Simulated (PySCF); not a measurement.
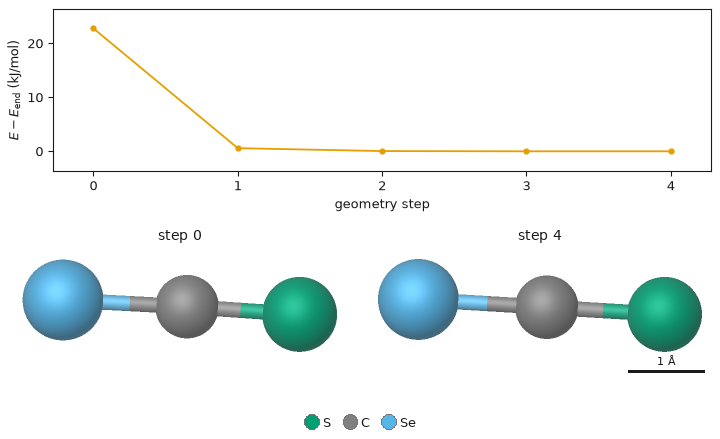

First and last geometry of a relaxation of CSeS, with the history of the run. The picture is a ball-and-stick view, seen from a free direction.

The start comes from GFN2-xTB. Its atoms were then displaced at random by about 0.03 Å.

Method: PBE0-D3(BJ)/def2-SVP geometry optimisation, gas phase in PySCF. 

### What do the curves and the structures tell?

It converged. After 4 geometry steps the energy has fallen by 22.8 kJ/mol. The largest move after the best rigid fit is that of the S atom, 0.066 Å. Largest moves by element: S 0.066 Å, Se 0.062 Å, C 0.021 Å. Near-neighbour distances that change, for instance: C–S 1.486 → 1.553 Å, C–Se 1.637 → 1.694 Å. Bond angles that change, for instance: S–C–Se 177.6° → 179.9°.

| step | E − E(0), kJ/mol |
| --- | --- |
| 0 | 0.00 |
| 1 | -22.19 |
| 2 | -22.73 |
| 3 | -22.78 |
| 4 | -22.78 |

Timing: the PBE0-D3(BJ)/def2-SVP geometry optimisation behind this (3 atoms in its input) took 5.9 s on one thread of Intel Xeon Platinum 8375C, with a peak memory of 0.27 GiB. The host was shared with other jobs.
